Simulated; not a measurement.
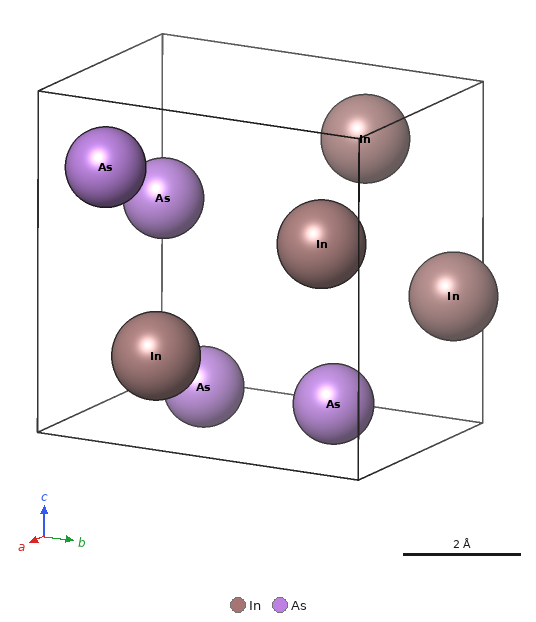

Fig. 1: The structure as given in the input (spheres-only view of the cell of the calculation, seen slightly off an axis).

**Run report: InAs, geometry relaxation (part 1 of 3)**

The run: geometry relaxation of InAs (disordered cell, 8 atoms in the cell). Method and program: DFT PBE, scalar-relativistic, plane waves, PAW.

The run did not end well. It belongs to a series of runs on one base structure; here: atoms packed at random at 1.08 times the crystal's volume, relaxed further on a centred mesh.

Output
```
Engine: dft, x86_64-unknown-linux-gnu
Pseudopotentials: kind: paw
Pseudopotential: In, paw, valence charge 13, recommended cutoff 420 eV (normal), In.paw
Pseudopotential: As, paw, valence charge 15, recommended cutoff 420 eV (normal), As.paw
Functional definition: PBE
  parameter kappa = 0.804
  parameter beta = 0.06672455060314922
  exchange = pbe_x(kappa = kappa, mu = beta*pi^2/3)
  correlation = pbe_c(beta = beta)
Crystal: 8 atoms, lattice volume = 201.152 Å³
Basis set: ecut = 420 eV, 3923 PW (Γ), exchange–correlation on 80×80×80 points (8 copies of the dense FFT grid, shifted against one another)
Bands: 68, of which v1, the nominal top of the filled ones, is band 56 counted from 1 (55 counted from 0)
Symmetry: 1 space group operations
k-points: 36 of 64 (time reversal used)
Non-local potential: In, projectors of the file, l = 0: 2, l = 1: 2, l = 2: 2, l = 3: 2
Non-local potential: As, projectors of the file, l = 0: 2, l = 1: 2, l = 2: 3, l = 3: 1
PAW form: soft (Blöchl's): semilocal exchange-correlation on the pseudo side does not see the compensation charge
PAW one-centre angular grid: In, 590 points (default); XC on 64 Gauss nodes
PAW one-centre angular grid: As, 590 points (default); XC on 64 Gauss nodes
Initial density: superposition of atomic densities (neutral atoms: chi_scale 0, normalization atom), corrected by the library's trained network
Initial wavefunctions: pseudopotential atomic-orbital guess
Functional: x = pbe(κ = 0.804, μ = 0.2195149727645171), c = pbe(β = 0.06672455060314922)
SCF iter   1: F=—  HF=-41814.998486 eV  |F-HF|=—  |Δ(HF+E_count)|=         —  Δρ=2.71e-3  dr2=4.51e-2  ethr=1.77e-3  ⟨swp⟩=6.4  Hψ=9094  notcnv=0  defer=30
preconditioner: auto → Kerker (q_TF=auto, 2.475 Å⁻¹)  [metal: Δε(μ)=0.016 eV  Ē_g=13.297 eV  σ=0.100 eV  W_gap=0.09  n_scr=54 (ndim 8)  ℏωp=22.2 eV  f_vac=0.005  D(μ)=3.22/eV (n_scr^D=18)]
SCF iter   2: F=—  HF=-41814.988301 eV  |F-HF|=—  |Δ(HF+E_count)|=   1.02e-2  Δρ=1.61e-3  dr2=1.77e-2  ethr=4.02e-5  ⟨swp⟩=1.0  Hψ=2844  notcnv=0  defer=36
SCF iter   3: F=—  HF=-41814.985667 eV  |F-HF|=—  |Δ(HF+E_count)|=   2.63e-3  Δρ=6.51e-4  dr2=1.62e-3  ethr=1.58e-5  ⟨swp⟩=2.0  Hψ=4302  notcnv=0  defer=36
SCF iter   4: F=—  HF=-41814.984959 eV  |F-HF|=—  |Δ(HF+E_count)|=   7.09e-4  Δρ=3.39e-4  dr2=3.36e-4  ethr=1.45e-6  ⟨swp⟩=2.0  Hψ=4300  notcnv=0  defer=36
SCF iter   5: F=—  HF=-41814.984921 eV  |F-HF|=—  |Δ(HF+E_count)|=   3.79e-5  Δρ=1.62e-4  dr2=8.09e-5  ethr=3.00e-7  ⟨swp⟩=2.0  Hψ=3582  notcnv=0  defer=36
SCF iter   6: F=—  HF=-41814.984902 eV  |F-HF|=—  |Δ(HF+E_count)|=   1.82e-5  Δρ=7.98e-5  dr2=1.56e-5  ethr=7.23e-8  ⟨swp⟩=2.0  Hψ=4297  notcnv=0  defer=36
SCF iter   7: F=—  HF=-41814.984902 eV  |F-HF|=—  |Δ(HF+E_count)|=   2.70e-7  Δρ=1.93e-5  dr2=1.71e-6  ethr=1.39e-8  ⟨swp⟩=2.0  Hψ=4302  notcnv=0  defer=36
SCF iter   8: F=—  HF=-41814.984902 eV  |F-HF|=—  |Δ(HF+E_count)|=   2.61e-7  Δρ=1.32e-5  dr2=5.07e-7  ethr=1.52e-9  ⟨swp⟩=2.0  Hψ=4302  notcnv=0  defer=36
SCF iter   9: F=-41814.984902 eV  HF=-41814.984902 eV  |F-HF|=1.47e-8  |Δ(HF+E_count)|=   1.88e-7  Δρ=4.04e-6  dr2=7.47e-8  ethr=8.93e-11  ⟨swp⟩=7.3  Hψ=11486  notcnv=0
SCF 1 converged in 9 iterations: F = -41814.984902 eV  dr2 = 7.47e-8
  greatest PAW one-centre occupation: 0.999 electrons in one spin orbital (limit 2), on the As atom at site 7 (counted from 0), in its partial waves of l = 2
relax step   1: F+E_penalty+E_count = -41814.98490227 eV  Δ(F+E_penalty+E_count) = +0.000e0 eV  max|allowed force component| = 6.437e-1 eV/Å  Δτ_max = 0.0000 Å  P = +1.045 GPa  Ω = 201.152 Å³  (9 SCF iters, dr2 threshold 1.00e-7 eV, accepted)
Crystal: 8 atoms, lattice volume = 208.868 Å³
Basis set: ecut = 420 eV, 4089 PW (Γ), exchange–correlation on 80×80×80 points (8 copies of the dense FFT grid, shifted against one another)
Initial density: handed on by an earlier stage of this run
Initial wavefunctions: those handed on with the density
iter 1 solved again at ethr=7.84e-5 eV; its pass at ethr=3.10e-3 eV (dr2=8.78e-2 eV) is discarded
SCF iter   1: F=—  HF=-41815.251226 eV  |F-HF|=—  |Δ(HF+E_count)|=         —  Δρ=6.62e-3  dr2=8.79e-2  ethr=7.84e-5  ⟨swp⟩=1.9  Hψ=13647  notcnv=0
preconditioner: auto → LDOS  [metal: Δε(μ)=0.064 eV  Ē_g=13.236 eV  σ=0.100 eV  W_gap=0.33  n_scr=54 (ndim 8)  ℏωp=21.8 eV  f_vac=0.011  D(μ)=2.56/eV (n_scr^D=14)  β→1.0]
SCF iter   2: F=—  HF=-41815.250819 eV  |F-HF|=—  |Δ(HF+E_count)|=   4.06e-4  Δρ=3.87e-3  dr2=6.17e-2  ethr=7.84e-5  ⟨swp⟩=2.7  Hψ=4934  notcnv=0
SCF iter   3: F=—  HF=-41815.233135 eV  |F-HF|=—  |Δ(HF+E_count)|=   1.77e-2  Δρ=8.71e-4  dr2=3.03e-3  ethr=5.51e-5  ⟨swp⟩=2.0  Hψ=4176  notcnv=0
SCF iter   4: F=—  HF=-41815.232574 eV  |F-HF|=—  |Δ(HF+E_count)|=   5.61e-4  Δρ=2.27e-4  dr2=1.29e-4  ethr=2.70e-6  ⟨swp⟩=2.0  Hψ=3747  notcnv=0
SCF iter   5: F=—  HF=-41815.232558 eV  |F-HF|=—  |Δ(HF+E_count)|=   1.62e-5  Δρ=6.90e-5  dr2=1.33e-5  ethr=1.15e-7  ⟨swp⟩=2.0  Hψ=4467  notcnv=0
SCF iter   6: F=—  HF=-41815.232560 eV  |F-HF|=—  |Δ(HF+E_count)|=   1.58e-6  Δρ=2.15e-5  dr2=9.74e-7  ethr=1.19e-8  ⟨swp⟩=2.0  Hψ=4467  notcnv=0
SCF iter   7: F=-41815.232560 eV  HF=-41815.232560 eV  |F-HF|=2.66e-8  |Δ(HF+E_count)|=   5.32e-7  Δρ=6.52e-6  dr2=7.74e-8  ethr=7.14e-10  ⟨swp⟩=6.0  Hψ=10794  notcnv=0
SCF 2 converged in 7 iterations: F = -41815.232560 eV  dr2 = 7.74e-8
relax step   2: F+E_penalty+E_count = -41815.23256028 eV  Δ(F+E_penalty+E_count) = -2.477e-1 eV  max|allowed force component| = 1.492e-1 eV/Å  Δτ_max = 0.1637 Å  P = +0.103 GPa  Ω = 208.868 Å³  energy of the carried Pulay correction = -1.639e-3 eV  (7 SCF iters, dr2 threshold 8.00e-7 eV, accepted)
Crystal: 8 atoms, lattice volume = 208.927 Å³
Basis set: ecut = 420 eV, 4099 PW (Γ), exchange–correlation on 80×80×80 points (8 copies of the dense FFT grid, shifted against one another)
iter 1 solved again at ethr=1.01e-5 eV; its pass at ethr=3.10e-3 eV (dr2=1.13e-2 eV) is discarded
SCF iter   1: F=—  HF=-41815.271626 eV  |F-HF|=—  |Δ(HF+E_count)|=         —  Δρ=2.49e-3  dr2=1.11e-2  ethr=1.01e-5  ⟨swp⟩=2.1  Hψ=13673  notcnv=0
preconditioner: auto → Kerker (q_TF=auto, 2.459 Å⁻¹)  [metal: Δε(μ)=0.020 eV  Ē_g=13.218 eV  σ=0.100 eV  W_gap=0.11  n_scr=54 (ndim 8)  ℏωp=21.8 eV  f_vac=0.009  D(μ)=2.70/eV (n_scr^D=14)]
SCF iter   2: F=—  HF=-41815.269220 eV  |F-HF|=—  |Δ(HF+E_count)|=   2.41e-3  Δρ=1.28e-3  dr2=3.25e-3  ethr=9.89e-6  ⟨swp⟩=2.0  Hψ=3743  notcnv=0
SCF iter   3: F=—  HF=-41815.268583 eV  |F-HF|=—  |Δ(HF+E_count)|=   6.37e-4  Δρ=2.46e-4  dr2=2.07e-4  ethr=2.90e-6  ⟨swp⟩=2.4  Hψ=4065  notcnv=0
SCF iter   4: F=—  HF=-41815.268588 eV  |F-HF|=—  |Δ(HF+E_count)|=   4.83e-6  Δρ=9.90e-5  dr2=4.08e-5  ethr=1.85e-7  ⟨swp⟩=2.0  Hψ=4467  notcnv=0
SCF iter   5: F=—  HF=-41815.268561 eV  |F-HF|=—  |Δ(HF+E_count)|=   2.71e-5  Δρ=4.69e-5  dr2=9.36e-6  ethr=3.64e-8  ⟨swp⟩=2.0  Hψ=4466  notcnv=0
SCF iter   6: F=—  HF=-41815.268562 eV  |F-HF|=—  |Δ(HF+E_count)|=   6.16e-7  Δρ=1.66e-5  dr2=1.34e-6  ethr=8.35e-9  ⟨swp⟩=2.6  Hψ=3906  notcnv=0
SCF iter   7: F=-41815.268562 eV  HF=-41815.268562 eV  |F-HF|=2.10e-7  |Δ(HF+E_count)|=   2.09e-7  Δρ=6.27e-6  dr2=2.15e-7  ethr=7.14e-10  ⟨swp⟩=6.1  Hψ=10600  notcnv=0
SCF 3 converged in 7 iterations: F = -41815.268562 eV  dr2 = 2.15e-7
relax step   3: F+E_penalty+E_count = -41815.26856155 eV  Δ(F+E_penalty+E_count) = -3.600e-2 eV  max|allowed force component| = 5.960e-2 eV/Å  Δτ_max = 0.0552 Å  P = -0.143 GPa  Ω = 208.927 Å³  energy of the carried Pulay correction = -1.651e-3 eV  (7 SCF iters, dr2 threshold 8.00e-7 eV, accepted)
Crystal: 8 atoms, lattice volume = 207.034 Å³
Basis set: ecut = 420 eV, 4031 PW (Γ), exchange–correlation on 80×80×80 points (8 copies of the dense FFT grid, shifted against one another)
iter 1 solved again at ethr=2.02e-5 eV; its pass at ethr=3.10e-3 eV (dr2=2.27e-2 eV) is discarded
SCF iter   1: F=—  HF=-41815.292888 eV  |F-HF|=—  |Δ(HF+E_count)|=         —  Δρ=3.51e-3  dr2=2.27e-2  ethr=2.02e-5  ⟨swp⟩=2.2  Hψ=14808  notcnv=0
preconditioner: auto → Kerker (q_TF=auto, 2.463 Å⁻¹)  [metal: Δε(μ)=0.005 eV  Ē_g=13.251 eV  σ=0.100 eV  W_gap=0.03  n_scr=54 (ndim 8)  ℏωp=21.9 eV  f_vac=0.007  D(μ)=2.83/eV (n_scr^D=14)]
SCF iter   2: F=—  HF=-41815.288138 eV  |F-HF|=—  |Δ(HF+E_count)|=   4.75e-3  Δρ=1.80e-3  dr2=6.78e-3  ethr=2.02e-5  ⟨swp⟩=2.0  Hψ=3745  notcnv=0
SCF iter   3: F=—  HF=-41815.286871 eV  |F-HF|=—  |Δ(HF+E_count)|=   1.27e-3  Δρ=3.44e-4  dr2=4.96e-4  ethr=6.06e-6  ⟨swp⟩=2.0  Hψ=4066  notcnv=0
SCF iter   4: F=—  HF=-41815.286860 eV  |F-HF|=—  |Δ(HF+E_count)|=   1.07e-5  Δρ=1.51e-4  dr2=1.03e-4  ethr=4.43e-7  ⟨swp⟩=2.0  Hψ=4467  notcnv=0
SCF iter   5: F=—  HF=-41815.286825 eV  |F-HF|=—  |Δ(HF+E_count)|=   3.56e-5  Δρ=7.36e-5  dr2=2.85e-5  ethr=9.23e-8  ⟨swp⟩=2.0  Hψ=4461  notcnv=0
SCF iter   6: F=—  HF=-41815.286825 eV  |F-HF|=—  |Δ(HF+E_count)|=   2.37e-7  Δρ=2.77e-5  dr2=3.97e-6  ethr=2.54e-8  ⟨swp⟩=2.0  Hψ=2837  notcnv=0
SCF iter   7: F=—  HF=-41815.286825 eV  |F-HF|=—  |Δ(HF+E_count)|=   5.84e-7  Δρ=1.19e-5  dr2=7.63e-7  ethr=3.55e-9  ⟨swp⟩=2.0  Hψ=4468  notcnv=0
SCF iter   8: F=-41815.286825 eV  HF=-41815.286825 eV  |F-HF|=4.02e-8  |Δ(HF+E_count)|=   4.47e-7  Δρ=6.10e-6  dr2=2.12e-7  ethr=2.37e-10  ⟨swp⟩=7.0  Hψ=12703  notcnv=0
SCF 4 converged in 8 iterations: F = -41815.286825 eV  dr2 = 2.12e-7
relax step   4: F+E_penalty+E_count = -41815.28682470 eV  Δ(F+E_penalty+E_count) = -1.826e-2 eV  max|allowed force component| = 4.983e-2 eV/Å  Δτ_max = 0.0803 Å  P = +0.092 GPa  Ω = 207.034 Å³  energy of the carried Pulay correction = -1.255e-3 eV  (8 SCF iters, dr2 threshold 2.65e-7 eV, accepted)
Crystal: 8 atoms, lattice volume = 206.628 Å³
Basis set: ecut = 420 eV, 4017 PW (Γ), exchange–correlation on 80×80×80 points (8 copies of the dense FFT grid, shifted against one another)
iter 1 solved again at ethr=2.04e-5 eV; its pass at ethr=3.10e-3 eV (dr2=2.28e-2 eV) is discarded
SCF iter   1: F=—  HF=-41815.309651 eV  |F-HF|=—  |Δ(HF+E_count)|=         —  Δρ=3.48e-3  dr2=2.27e-2  ethr=2.04e-5  ⟨swp⟩=2.1  Hψ=14172  notcnv=0
preconditioner: auto → Kerker (q_TF=auto, 2.464 Å⁻¹)  [metal: Δε(μ)=0.039 eV  Ē_g=13.248 eV  σ=0.100 eV  W_gap=0.22  n_scr=54 (ndim 8)  ℏωp=21.9 eV  f_vac=0.004  D(μ)=2.86/eV (n_scr^D=14)]
SCF iter   2: F=—  HF=-41815.304464 eV  |F-HF|=—  |Δ(HF+E_count)|=   5.19e-3  Δρ=1.73e-3  dr2=6.84e-3  ethr=2.03e-5  ⟨swp⟩=2.2  Hψ=2908  notcnv=0
SCF iter   3: F=—  HF=-41815.303303 eV  |F-HF|=—  |Δ(HF+E_count)|=   1.16e-3  Δρ=3.43e-4  dr2=5.30e-4  ethr=6.11e-6  ⟨swp⟩=2.0  Hψ=3746  notcnv=0
SCF iter   4: F=—  HF=-41815.303320 eV  |F-HF|=—  |Δ(HF+E_count)|=   1.68e-5  Δρ=1.47e-4  dr2=1.20e-4  ethr=4.73e-7  ⟨swp⟩=2.0  Hψ=4464  notcnv=0
SCF iter   5: F=—  HF=-41815.303230 eV  |F-HF|=—  |Δ(HF+E_count)|=   9.02e-5  Δρ=7.64e-5  dr2=4.20e-5  ethr=1.08e-7  ⟨swp⟩=2.0  Hψ=4464  notcnv=0
SCF iter   6: F=—  HF=-41815.303227 eV  |F-HF|=—  |Δ(HF+E_count)|=   2.50e-6  Δρ=3.52e-5  dr2=4.70e-6  ethr=3.75e-8  ⟨swp⟩=2.8  Hψ=4165  notcnv=0
SCF iter   7: F=—  HF=-41815.303228 eV  |F-HF|=—  |Δ(HF+E_count)|=   7.51e-7  Δρ=1.28e-5  dr2=7.33e-7  ethr=4.20e-9  ⟨swp⟩=2.0  Hψ=4468  notcnv=0
SCF iter   8: F=-41815.303228 eV  HF=-41815.303228 eV  |F-HF|=1.15e-7  |Δ(HF+E_count)|=   9.64e-8  Δρ=6.15e-6  dr2=1.79e-7  ethr=3.55e-10  ⟨swp⟩=7.0  Hψ=11931  notcnv=0
SCF 5 converged in 8 iterations: F = -41815.303228 eV  dr2 = 1.79e-7
relax step   5: F+E_penalty+E_count = -41815.30322756 eV  Δ(F+E_penalty+E_count) = -1.640e-2 eV  max|allowed force component| = 6.891e-2 eV/Å  Δτ_max = 0.1032 Å  P = -0.108 GPa  Ω = 206.628 Å³  energy of the carried Pulay correction = -1.169e-3 eV  (8 SCF iters, dr2 threshold 3.97e-7 eV, accepted)
Crystal: 8 atoms, lattice volume = 204.248 Å³
Basis set: ecut = 420 eV, 4001 PW (Γ), exchange–correlation on 80×80×80 points (8 copies of the dense FFT grid, shifted against one another)
iter 1 solved again at ethr=8.02e-5 eV; its pass at ethr=3.10e-3 eV (dr2=8.98e-2 eV) is discarded
```

Run time: the PBE cell relaxation behind this (8 atoms in its input) was stopped at its time limit after 7.7 min of wall time on 2 threads of Intel Xeon at 2.7 GHz, with a peak memory of 0.72 GiB. Command: `dft run input.yaml --threads 2 --pin off --max-ram 5120MiB --backend cpu --events-out ev --progress --plain --runs-dir out`. The host was shared, and the program was a development build.
